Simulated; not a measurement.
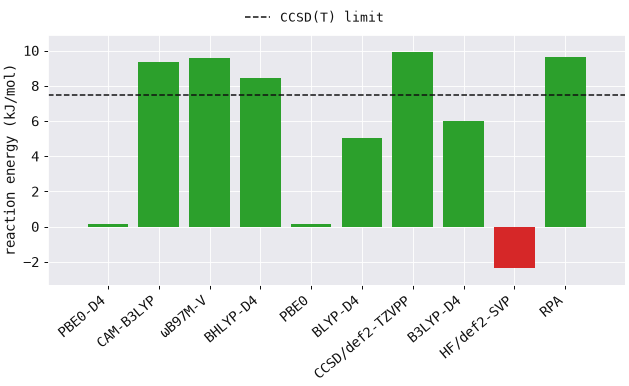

Electronic reaction energy of BPH₂OF₂ (FB(F)OP) + CH₄S (CS) → PH₃S (PS) + CH₃BF₂O (COB(F)F) (SMILES in brackets) at several levels (functionals in def2-TZVPP unless a basis is named), isolated molecules at PBE0-D4 triple-zeta geometries, minima by their frequencies, no zero-point or thermal terms. The line is frozen-core CCSD(T) at the basis limit (MP2 extrapolated from triple and quadruple zeta, plus CCSD(T) less MP2 in a smaller set). RPA holds a correlation term that converges slowly with the basis, so part of the distance to the limit is basis error. No dispersion term is added to CAM-B3LYP and PBE0. The distance of CCSD/def2-TZVPP and HF/def2-SVP to the limit includes basis error.

**Which level comes closest to the line (CCSD(T) limit), and which misses most?**

Closest BHLYP-D4 (8.5 kJ/mol), against 7.5 kJ/mol; farthest HF/def2-SVP (−2.4 kJ/mol).

**Give the values.**

| level | kJ/mol | less CCSD(T) limit |
| --- | --- | --- |
| PBE0-D4 | 0.1 | −7.4 |
| CAM-B3LYP | 9.3 | 1.9 |
| ωB97M-V | 9.6 | 2.1 |
| BHLYP-D4 | 8.5 | 1.0 |
| PBE0 | 0.2 | −7.3 |
| BLYP-D4 | 5.1 | −2.4 |
| CCSD/def2-TZVPP | 9.9 | 2.5 |
| B3LYP-D4 | 6.0 | −1.5 |
| HF/def2-SVP | −2.4 | −9.8 |
| RPA | 9.6 | 2.2 |
| CCSD(T) limit | 7.5 | 0.0 |

Note: one conformer of each flexible molecule.
